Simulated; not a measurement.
# Hg2H2O: from a guess to a relaxed structure, part 2 of 4

Aim: relax a trial structure of Hg2H2O and see where it ends.

DFT PBE, scalar-relativistic, plane waves, PAW. The steps go on from the part before.

### Step 3. Coarse relaxation

input.yaml

```yaml
crystal:
  lattice:
    - [3.65770156, 0.0, 0.0]
    - [-1.82885078, 3.16766247, 0.0]
    - [0.0, 0.0, 6.40232796]
  atoms:
    - { symbol: Hg, position: [0.33333333, 0.66666667, 0.28999999] }
    - { symbol: Hg, position: [0.66666667, 0.33333333, 0.71000001] }
    - { symbol: H, position: [0.33333333, 0.66666667, 0.62] }
    - { symbol: H, position: [0.66666667, 0.33333333, 0.38] }
    - { symbol: O, position: [0.0, 0.0, 0.0] }
basis:
  ecutwfc: 420
kpoints:
  mp_grid: { grid: [6, 6, 4] }
hamiltonian:
  xc: pbe
scf:
  occupations: { method: gaussian, width: 0.1 }
  lower_state_search: "off"
output:
  forces: true
  stress: true
  eigenvalues: true
relax:
  adjacent_minimum: "off"
  f_tol: 0.04
  max_steps: 70
  cell: { stress_tol: 0.4 }
```

Command:

```
$ dft run input.yaml --threads 1 --pin off --max-ram 2048MiB --backend cpu --events-out ev --progress --plain --runs-dir out
```

Standard output:

```text
Warning: RAYON_NUM_THREADS=1 ignored (pool sized by the plan → 1); use --threads N
Engine: dft, aarch64-unknown-linux-gnu
Pseudopotentials: kind: paw
Pseudopotential: Hg, paw, valence charge 20, recommended cutoff 420 eV (normal), Hg.paw
Pseudopotential: H, paw, valence charge 1, recommended cutoff 420 eV (normal), H.paw
Pseudopotential: O, paw, valence charge 6, recommended cutoff 420 eV (normal), O.paw
Functional definition: PBE
  parameter kappa = 0.804
  parameter beta = 0.06672455060314922
  exchange = pbe_x(kappa = kappa, mu = beta*pi^2/3)
  correlation = pbe_c(beta = beta)
Crystal: 5 atoms, lattice volume = 74.180 Å³
Basis set: ecut = 420 eV, 1461 PW (Γ), exchange–correlation on 50×50×90 points (8 copies of the dense FFT grid, shifted against one another)
Bands: 29, of which v1, the nominal top of the filled ones, is band 24 counted from 1 (23 counted from 0)
Symmetry: 12 space group operations
Space group: P-3m1 (ITA 164), of the structure as read, at distance tolerance 4.2e-5 Å
k-points: 24 of 144
Non-local potential: Hg, projectors of the file, l = 0: 3, l = 1: 2, l = 2: 2, l = 3: 1
Non-local potential: H, projectors of the file, l = 0: 2, l = 1: 1
Non-local potential: O, projectors of the file, l = 0: 2, l = 1: 2, l = 2: 1
PAW form: soft (Blöchl's): semilocal exchange-correlation on the pseudo side does not see the compensation charge
PAW one-centre angular grid: Hg, 590 points (default); XC on 64 Gauss nodes
PAW one-centre angular grid: H, 110 points (default); XC on 64 Gauss nodes
PAW one-centre angular grid: O, 110 points (default); XC on 64 Gauss nodes
Initial density: superposition of atomic densities (neutral atoms: chi_scale 0, normalization atom), corrected by the library's trained network
Initial wavefunctions: pseudopotential atomic-orbital guess
Functional: x = pbe(κ = 0.804, μ = 0.2195149727645171), c = pbe(β = 0.06672455060314922)
SCF iter   1: F=—  HF=-28220.530419 eV  |F-HF|=—  |Δ(HF+E_count)|=         —  Δρ=9.09e-3  dr2=1.22e-1  ethr=1.77e-3  ⟨swp⟩=5.5  Hψ=2617  notcnv=0
preconditioner: auto → LDOS  [metal: Δε(μ)=0.075 eV  Ē_g=10.036 eV  σ=0.100 eV  W_gap=0.36  n_scr=22 (ndim 8)  ℏωp=24.4 eV  f_vac=0.042  D(μ)=1.22/eV (n_scr^D=2)  β→1.0]
SCF iter   2: F=—  HF=-28220.522643 eV  |F-HF|=—  |Δ(HF+E_count)|=   7.78e-3  Δρ=6.70e-3  dr2=3.75e-2  ethr=2.55e-4  ⟨swp⟩=2.0  Hψ=938  notcnv=0  defer=12
SCF iter   3: F=—  HF=-28220.519905 eV  |F-HF|=—  |Δ(HF+E_count)|=   2.74e-3  Δρ=1.21e-3  dr2=4.53e-4  ethr=7.81e-5  ⟨swp⟩=1.2  Hψ=685  notcnv=0  defer=12
SCF iter   4: F=—  HF=-28220.520257 eV  |F-HF|=—  |Δ(HF+E_count)|=   3.52e-4  Δρ=2.97e-4  dr2=9.94e-5  ethr=9.43e-7  ⟨swp⟩=2.0  Hψ=1067  notcnv=0  defer=12
SCF iter   5: F=—  HF=-28220.520249 eV  |F-HF|=—  |Δ(HF+E_count)|=   7.13e-6  Δρ=1.35e-4  dr2=1.13e-5  ethr=2.07e-7  ⟨swp⟩=2.0  Hψ=1032  notcnv=0  defer=12
SCF iter   6: F=—  HF=-28220.520250 eV  |F-HF|=—  |Δ(HF+E_count)|=   6.74e-7  Δρ=2.09e-5  dr2=2.81e-7  ethr=2.35e-8  ⟨swp⟩=2.0  Hψ=1064  notcnv=0  defer=12
SCF iter   7: F=-28220.520250 eV  HF=-28220.520250 eV  |F-HF|=4.29e-10  |Δ(HF+E_count)|=   1.08e-7  Δρ=5.34e-6  dr2=1.54e-8  ethr=2.08e-10  ⟨swp⟩=7.2  Hψ=2811  notcnv=0
SCF 1 converged in 7 iterations: F = -28220.520250 eV  dr2 = 1.54e-8
relax step   1: F+E_penalty+E_count = -28220.52025020 eV  Δ(F+E_penalty+E_count) = +0.000e0 eV  max|allowed force component| = 1.677e0 eV/Å  Δτ_max = 0.0000 Å  P = -7.755 GPa  Ω = 74.180 Å³  (7 SCF iters, dr2 threshold 1.00e-7 eV, accepted)
Crystal: 5 atoms, lattice volume = 68.887 Å³
Basis set: ecut = 420 eV, 1305 PW (Γ), exchange–correlation on 50×50×90 points (8 copies of the dense FFT grid, shifted against one another)
Initial density: handed on by an earlier stage of this run
Initial wavefunctions: those handed on with the density
iter 1 solved again at ethr=2.47e-4 eV; its pass at ethr=3.10e-3 eV (dr2=1.18e-1 eV) is discarded
SCF iter   1: F=—  HF=-28221.329581 eV  |F-HF|=—  |Δ(HF+E_count)|=         —  Δρ=1.90e-2  dr2=1.15e-1  ethr=2.47e-4  ⟨swp⟩=1.0  Hψ=3424  notcnv=0
preconditioner: auto → LDOS  [insulator: Δε(μ)=0.178 eV  Ē_g=10.447 eV  σ=0.100 eV  W_gap=0.78  n_scr=22 (ndim 8)  ℏωp=25.3 eV  f_vac=0.024  D(μ)=0.68/eV (n_scr^D=2)  ε∞_Penn≈6.9  β→1.0]
SCF iter   2: F=—  HF=-28221.314788 eV  |F-HF|=—  |Δ(HF+E_count)|=   1.48e-2  Δρ=7.29e-3  dr2=4.84e-2  ethr=2.41e-4  ⟨swp⟩=2.0  Hψ=1205  notcnv=0
SCF iter   3: F=—  HF=-28221.300710 eV  |F-HF|=—  |Δ(HF+E_count)|=   1.41e-2  Δρ=2.09e-3  dr2=2.96e-3  ethr=1.01e-4  ⟨swp⟩=2.0  Hψ=1291  notcnv=0  defer=10
SCF iter   4: F=—  HF=-28221.299748 eV  |F-HF|=—  |Δ(HF+E_count)|=   9.62e-4  Δρ=5.08e-4  dr2=1.33e-4  ethr=6.17e-6  ⟨swp⟩=2.0  Hψ=1143  notcnv=0  defer=10
SCF iter   5: F=—  HF=-28221.299716 eV  |F-HF|=—  |Δ(HF+E_count)|=   3.18e-5  Δρ=1.27e-4  dr2=9.85e-6  ethr=2.78e-7  ⟨swp⟩=2.0  Hψ=1050  notcnv=0  defer=10
SCF iter   6: F=—  HF=-28221.299716 eV  |F-HF|=—  |Δ(HF+E_count)|=   7.23e-7  Δρ=4.36e-5  dr2=1.28e-6  ethr=2.05e-8  ⟨swp⟩=2.0  Hψ=989  notcnv=0  defer=10
SCF iter   7: F=-28221.299716 eV  HF=-28221.299716 eV  |F-HF|=1.73e-8  |Δ(HF+E_count)|=   1.10e-7  Δρ=8.92e-6  dr2=2.56e-8  ethr=1.04e-9  ⟨swp⟩=7.3  Hψ=2553  notcnv=0
SCF 2 converged in 7 iterations: F = -28221.299716 eV  dr2 = 2.56e-8
relax step   2: F+E_penalty+E_count = -28221.29971573 eV  Δ(F+E_penalty+E_count) = -7.795e-1 eV  max|allowed force component| = 7.972e-1 eV/Å  Δτ_max = 0.1962 Å  P = -6.578 GPa  Ω = 68.887 Å³  energy of the carried Pulay correction = +8.515e-3 eV  (7 SCF iters, dr2 threshold 5.00e-7 eV, accepted)
Crystal: 5 atoms, lattice volume = 59.827 Å³
Basis set: ecut = 420 eV, 1159 PW (Γ), exchange–correlation on 50×50×90 points (8 copies of the dense FFT grid, shifted against one another)
iter 1 solved again at ethr=4.25e-4 eV; its pass at ethr=3.10e-3 eV (dr2=2.04e-1 eV) is discarded
SCF iter   1: F=—  HF=-28221.549441 eV  |F-HF|=—  |Δ(HF+E_count)|=         —  Δρ=1.90e-2  dr2=2.02e-1  ethr=4.25e-4  ⟨swp⟩=1.0  Hψ=3396  notcnv=0
preconditioner: auto → LDOS  [insulator: Δε(μ)=0.171 eV  Ē_g=11.262 eV  σ=0.100 eV  W_gap=0.77  n_scr=22 (ndim 8)  ℏωp=27.2 eV  f_vac=0.024  D(μ)=0.94/eV (n_scr^D=2)  ε∞_Penn≈6.8  β→1.0]
SCF iter   2: F=—  HF=-28221.515519 eV  |F-HF|=—  |Δ(HF+E_count)|=   3.39e-2  Δρ=9.32e-3  dr2=6.34e-2  ethr=4.20e-4  ⟨swp⟩=2.3  Hψ=1215  notcnv=0
SCF iter   3: F=—  HF=-28221.498911 eV  |F-HF|=—  |Δ(HF+E_count)|=   1.66e-2  Δρ=3.46e-3  dr2=1.23e-2  ethr=1.32e-4  ⟨swp⟩=2.0  Hψ=1352  notcnv=0  defer=15
SCF iter   4: F=—  HF=-28221.495452 eV  |F-HF|=—  |Δ(HF+E_count)|=   3.46e-3  Δρ=9.10e-4  dr2=5.55e-4  ethr=2.56e-5  ⟨swp⟩=2.1  Hψ=1028  notcnv=0  defer=15
SCF iter   5: F=—  HF=-28221.495285 eV  |F-HF|=—  |Δ(HF+E_count)|=   1.68e-4  Δρ=1.46e-4  dr2=1.43e-5  ethr=1.16e-6  ⟨swp⟩=2.0  Hψ=1030  notcnv=0  defer=15
SCF iter   6: F=—  HF=-28221.495286 eV  |F-HF|=—  |Δ(HF+E_count)|=   1.20e-6  Δρ=3.38e-5  dr2=4.23e-7  ethr=1.04e-9  ⟨swp⟩=6.5  Hψ=3388  notcnv=0
SCF iter   7: F=-28221.495286 eV  HF=-28221.495286 eV  |F-HF|=4.35e-9  |Δ(HF+E_count)|=   3.12e-7  Δρ=4.41e-6  dr2=6.09e-9  ethr=8.82e-10  ⟨swp⟩=2.7  Hψ=2578  notcnv=0
SCF 3 converged in 7 iterations: F = -28221.495286 eV  dr2 = 6.09e-9
relax step   3: F+E_penalty+E_count = -28221.49528640 eV  Δ(F+E_penalty+E_count) = -1.956e-1 eV  max|allowed force component| = 6.673e-1 eV/Å  Δτ_max = 0.1539 Å  P = +6.333 GPa  Ω = 59.827 Å³  energy of the carried Pulay correction = +2.466e-2 eV  (7 SCF iters, dr2 threshold 5.00e-7 eV, accepted)
[... from here on, the SCF cycles and remarks between the steps are left out ...]
relax step   4: F+E_penalty+E_count = -28221.75255666 eV  Δ(F+E_penalty+E_count) = -2.573e-1 eV  max|allowed force component| = 2.188e-1 eV/Å  Δτ_max = 0.1949 Å  P = +0.212 GPa  Ω = 64.132 Å³  energy of the carried Pulay correction = +1.672e-2 eV  (6 SCF iters, dr2 threshold 5.00e-7 eV, accepted)
relax step   5: F+E_penalty+E_count = -28221.89297681 eV  Δ(F+E_penalty+E_count) = -1.404e-1 eV  max|allowed force component| = 5.973e-2 eV/Å  Δτ_max = 0.1461 Å  P = +1.473 GPa  Ω = 65.291 Å³  energy of the carried Pulay correction = +1.467e-2 eV  (6 SCF iters, dr2 threshold 5.00e-7 eV, accepted)
relax step   6: F+E_penalty+E_count = -28221.95905886 eV  Δ(F+E_penalty+E_count) = -6.608e-2 eV  max|allowed force component| = 9.534e-2 eV/Å  Δτ_max = 0.0204 Å  P = +0.681 GPa  Ω = 66.732 Å³  energy of the carried Pulay correction = +1.217e-2 eV  (6 SCF iters, dr2 threshold 5.00e-7 eV, accepted)
relax step   7: F+E_penalty+E_count = -28221.97723488 eV  Δ(F+E_penalty+E_count) = -1.818e-2 eV  max|allowed force component| = 1.117e-1 eV/Å  Δτ_max = 0.0632 Å  P = +0.206 GPa  Ω = 69.081 Å³  energy of the carried Pulay correction = +8.192e-3 eV  (6 SCF iters, dr2 threshold 5.00e-7 eV, accepted)
relax step   8: F+E_penalty+E_count = -28221.97899469 eV  Δ(F+E_penalty+E_count) = -1.760e-3 eV  max|allowed force component| = 4.878e-2 eV/Å  Δτ_max = 0.0238 Å  P = +0.017 GPa  Ω = 69.337 Å³  energy of the carried Pulay correction = +7.766e-3 eV  (5 SCF iters, dr2 threshold 5.00e-7 eV, accepted)
relax step   9: F+E_penalty+E_count = -28221.97915340 eV  Δ(F+E_penalty+E_count) = -1.587e-4 eV  max|allowed force component| = 3.849e-3 eV/Å  Δτ_max = 0.0062 Å  P = -0.005 GPa  Ω = 69.532 Å³  energy of the carried Pulay correction = +7.444e-3 eV  (5 SCF iters, dr2 threshold 1.49e-7 eV, accepted)
relax step  10: F+E_penalty+E_count = -28221.98983615 eV  Δ(F+E_penalty+E_count) = -1.068e-2 eV  max|allowed force component| = 6.256e-3 eV/Å  Δτ_max = 0.0000 Å  P = +0.186 GPa  Ω = 69.532 Å³  stress off target by 7.72e-1 GPa  SCF on the basis re-selected at this cell (its energy is not comparable with the rows above)  (6 SCF iters)
relax step  11: F+E_penalty+E_count = -28221.99315081 eV  Δ(F+E_penalty+E_count) = -3.315e-3 eV  max|allowed force component| = 6.112e-3 eV/Å  Δτ_max = 0.0309 Å  P = +0.068 GPa  Ω = 70.889 Å³  energy of the carried Pulay correction = -2.196e-3 eV  (6 SCF iters, dr2 threshold 5.00e-7 eV, accepted)
relax step  12: F+E_penalty+E_count = -28221.99284916 eV  Δ(F+E_penalty+E_count) = +3.016e-4 eV  max|allowed force component| = 1.783e-3 eV/Å  Δτ_max = 0.0220 Å  P = +0.034 GPa  Ω = 71.651 Å³  energy of the carried Pulay correction = -3.411e-3 eV  (6 SCF iters, accepted)
Basis set: ecut = 420 eV, 1417 PW (Γ), exchange–correlation on 48×48×100 points (8 copies of the dense FFT grid, shifted against one another)
iter 1 solved again at ethr=2.57e-7 eV; its pass at ethr=3.10e-3 eV (dr2=1.23e-4 eV) is discarded
SCF iter   1: F=—  HF=-28221.995038 eV  |F-HF|=—  |Δ(HF+E_count)|=         —  Δρ=4.16e-4  dr2=9.69e-6  ethr=2.57e-7  ⟨swp⟩=3.0  Hψ=4428  notcnv=0
preconditioner: auto → LDOS  [metal: Δε(μ)=0.104 eV  Ē_g=11.000 eV  σ=0.100 eV  W_gap=0.50  n_scr=24 (ndim 8)  ℏωp=24.8 eV  f_vac=0.152  D(μ)=1.04/eV (n_scr^D=2)  β→1.0]
SCF iter   2: F=—  HF=-28221.997349 eV  |F-HF|=—  |Δ(HF+E_count)|=   2.31e-3  Δρ=1.07e-4  dr2=7.64e-6  ethr=2.02e-8  ⟨swp⟩=2.0  Hψ=1082  notcnv=0
SCF iter   3: F=—  HF=-28221.997367 eV  |F-HF|=—  |Δ(HF+E_count)|=   1.82e-5  Δρ=1.97e-5  dr2=1.83e-7  ethr=1.59e-8  ⟨swp⟩=2.0  Hψ=1073  notcnv=0
SCF iter   4: F=—  HF=-28221.997365 eV  |F-HF|=—  |Δ(HF+E_count)|=   2.55e-6  Δρ=1.12e-5  dr2=1.05e-7  ethr=3.81e-10  ⟨swp⟩=2.0  Hψ=1082  notcnv=0
SCF iter   5: F=-28221.997365 eV  HF=-28221.997365 eV  |F-HF|=5.03e-9  |Δ(HF+E_count)|=   3.24e-8  Δρ=1.29e-6  dr2=1.69e-9  ethr=6.67e-12  ⟨swp⟩=3.1  Hψ=2895  notcnv=0
SCF 13 converged in 5 iterations: F = -28221.997365 eV  dr2 = 1.69e-9
relax step  13: F+E_penalty+E_count = -28221.99736492 eV  Δ(F+E_penalty+E_count) = -4.516e-3 eV  max|allowed force component| = 2.052e-3 eV/Å  Δτ_max = 0.0000 Å  P = +0.111 GPa  Ω = 71.651 Å³  stress off target by 2.20e-1 GPa  SCF on the basis re-selected at this cell (its energy is not comparable with the rows above)  (5 SCF iters)
basis re-selected at this cell: Δ(F+E_penalty+E_count) = -4.516e-3 eV, ΔP = +0.077 GPa vs the last step (what re-selecting the basis moved, of the pressure what is left beyond the Pulay correction that the steps carried, after the strain that the cell walked since its last selection, with what the two solves' SCF thresholds leave and, on support functions, any second-order correction that the steps lacked; it is no measure of the basis error at this ecutwfc). The dense FFT grid was sized anew with the basis: this SCF ran on 24×24×50 points, the steps before it on 24×24×48, so part of this shift can come from that change (see relax.cell in the input reference). This SCF's stress stands 2.20e-1 GPa from its target on what of the cell is left free (relax.cell.stress_tol is 4.00e-1 GPa) and its largest allowed force component is 2.05e-3 eV/Å (relax.f_tol is 4.00e-2 eV/Å): within both
SCF converged after 5 iterations
Free energy (F): -28221.997365 eV
Harris-Foulkes:  -28221.997365 eV  (|F-HF|=5.03e-9)
Internal energy: -28221.992146 eV  (E = F + TS)
E sigma→0 (E₀):  -28221.994756 eV
Entropy (-TS):   -0.005218 eV (-1.044 meV/atom)
Fermi energy:    9.171726 eV
--- Per-component energies (eV) ---
  E_band       = -945.102771
  E_kinetic    = 1402.013615
  E_local      = -7320.655040  (includes V_loc(G=0)·N_el)
  E_nonlocal   = 197.776776
  E_hartree    = 3165.193467
  E_xc         = -529.737661
  E_vxc        = -638.304778  (∫ρ·V_xc dr)
  E_paw        = -20046.330075  (= ΣΔE_a)
  E_vpaw       = -916.324530  (= ΣTr[D̂ρ^β])
  E_aug_tail   = 0.002160  (compensation charges beyond the density's cutoff)
  E_ewald      = -5090.255389
  E_smearing   = -0.005218  (= −TS)
  E_closure    = 0.000000  (closes the sum)
  Σ components = -28221.997365   (vs F -28221.997365, Δ=0.00e0)
--- Forces (eV/Å), atoms counted from 1 ---
  atom   1  Hg     0.00000000     0.00000000    -0.00205152
  atom   2  Hg    -0.00000000    -0.00000000     0.00205152
  atom   3  H     -0.00000000    -0.00000000    -0.00115257
  atom   4  H      0.00000000     0.00000000     0.00115257
  atom   5  O      0.00000000     0.00000000     0.00000000
  max |Σ_I F_I| component: 5.55e-17 eV/Å
--- Stress (GPa, compression-positive) ---
        0.056840      -0.000000      -0.000000
       -0.000000       0.056840       0.000000
       -0.000000       0.000000       0.220471
  P = ⅓ Tr σ = 0.1114 GPa (1.114 kbar)
--- Band table (eV; the first three rows and the last of 24) ---
  k-point 0: bands = ["-104.7484", "-104.7484", "-53.2291", "-53.2291", "-53.2287", "-53.2287", "-53.1784", "-53.1749", "-7.7119", "0.7304", "1.3946", "2.7406", "2.7406", "2.9985", "2.9985", "3.5697", "3.5697", "3.5765", "3.6334", "3.6334", "4.2423", "7.4224", "8.5615", "8.5615", "10.6594", "15.9689", "16.2172", "18.3495", "19.1074"]
  k-point 1: bands = ["-104.7484", "-104.7484", "-53.2291", "-53.2291", "-53.2287", "-53.2287", "-53.1783", "-53.1749", "-7.7114", "0.6687", "1.4668", "2.7397", "2.7397", "2.9980", "2.9980", "3.5730", "3.5730", "3.6322", "3.6322", "3.6548", "4.1749", "7.2332", "8.5598", "8.5598", "11.2006", "15.0207", "16.5916", "17.3024", "20.9553"]
  k-point 2: bands = ["-104.7484", "-104.7484", "-53.2291", "-53.2291", "-53.2287", "-53.2287", "-53.1783", "-53.1749", "-7.7110", "0.6167", "1.5289", "2.7387", "2.7387", "2.9976", "2.9976", "3.5764", "3.5764", "3.6308", "3.6308", "3.7742", "4.0666", "7.0705", "8.5584", "8.5584", "11.9295", "14.0694", "16.7404", "16.9545", "21.6275"]
  k-point 23: bands = ["-104.7480", "-104.7480", "-53.2411", "-53.2411", "-53.2409", "-53.2401", "-53.1747", "-53.1747", "-7.2870", "2.0173", "2.0173", "2.7153", "2.7153", "2.7552", "3.2232", "3.2981", "3.6912", "3.6912", "3.8168", "6.0030", "6.0030", "7.7278", "8.3751", "8.3751", "10.7252", "10.7252", "13.6445", "14.2232", "17.3443"]
--- Relaxed structure (11 steps of the walk, 11 accepted, 2 SCFs on fresh bases) ---
  F+E_penalty+E_count = -28221.99736492 eV   max|allowed force component| = 2.052e-3 eV/Å   (the final SCF, on the basis selected at the relaxed cell)
  cell:  # Å, volume = 71.6507 Å³
    - [3.3451566359599516, -1.0450588410269007e-32, 3.2534797186623466e-17]
    - [-1.6725783179799758, 2.8969906263794125, -8.13369929665584e-18]
    - [5.694790520709481e-17, 1.6439444200550794e-17, 7.393617000393623]
  atoms:
    - { symbol: Hg, position: [0.3333333333333333, 0.6666666666666666, 0.207930300235639] }
    - { symbol: Hg, position: [0.6666666666666666, 0.3333333333333333, 0.792069699764361] }
    - { symbol: H, position: [0.33333333333333337, 0.6666666666666666, 0.700802040330059] }
    - { symbol: H, position: [0.6666666666666666, 0.3333333333333333, 0.2991979596699409] }
    - { symbol: O, position: [-9.855656767610503e-35, 9.423956756356634e-35, 1.0973555434211262e-18] }
```

Wall time 37 s (1 thread of Arm Neoverse V2, shared host); peak memory 0.35 GiB.

Relaxation path:

| step | E - E(step 1) (eV/cell) | largest force component (eV/Å) | pressure (GPa) | volume (Å³) |
| --- | --- | --- | --- | --- |
| 1 | 0.0000 | 1.6773 | -7.75 | 74.18 |
| 2 | -0.7795 | 0.7972 | -6.58 | 68.89 |
| 3 | -0.9750 | 0.6673 | 6.33 | 59.83 |
| 4 | -1.2323 | 0.2188 | 0.21 | 64.13 |
| 5 | -1.3727 | 0.0597 | 1.47 | 65.29 |
| 6 | -1.4388 | 0.0953 | 0.68 | 66.73 |
| 7 | -1.4570 | 0.1117 | 0.21 | 69.08 |
| 8 | -1.4587 | 0.0488 | 0.02 | 69.34 |
| 9 | -1.4589 | 0.0038 | 0.00 | 69.53 |
| 10 | -1.4696 | 0.0063 | 0.19 | 69.53 |
| 11 | -1.4729 | 0.0061 | 0.07 | 70.89 |
| 12 | -1.4726 | 0.0018 | 0.03 | 71.65 |
| 13 | -1.4771 | 0.0021 | 0.11 | 71.65 |

Step 1 is the start. Steps 10, 13 each repeat the geometry before them on a plane-wave basis chosen anew, so the energy can jump there without any move.

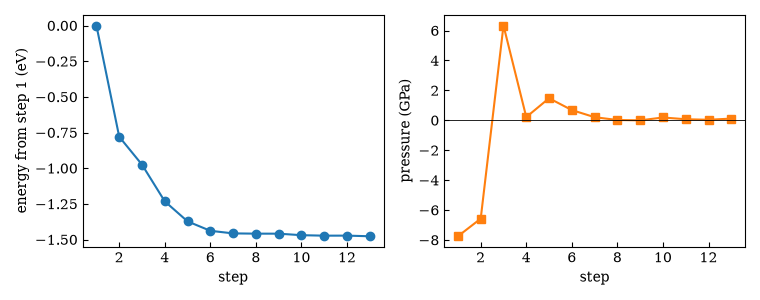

Energy and pressure along the relaxation.

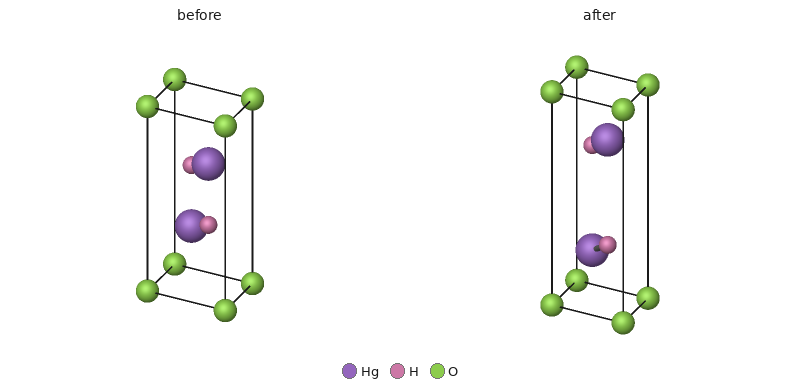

Before and after, at one scale.

|  | before | after | change |
| --- | --- | --- | --- |
| a (Å) | 3.658 | 3.345 | -8.5 % |
| b (Å) | 3.658 | 3.345 | -8.5 % |
| c (Å) | 6.402 | 7.394 | +15.5 % |
| volume (Å³/atom) | 14.84 | 14.33 | -3.4 % |
| shortest distance (Å) | 2.113 | 2.046 | -3.2 % |
| space group (0.01 Å) | P-3m1 | P-3m1 | same |

The run keeps the 12 symmetry operations of the start, so it could not have lowered the symmetry.

(Part 2 of 4 ends here.)
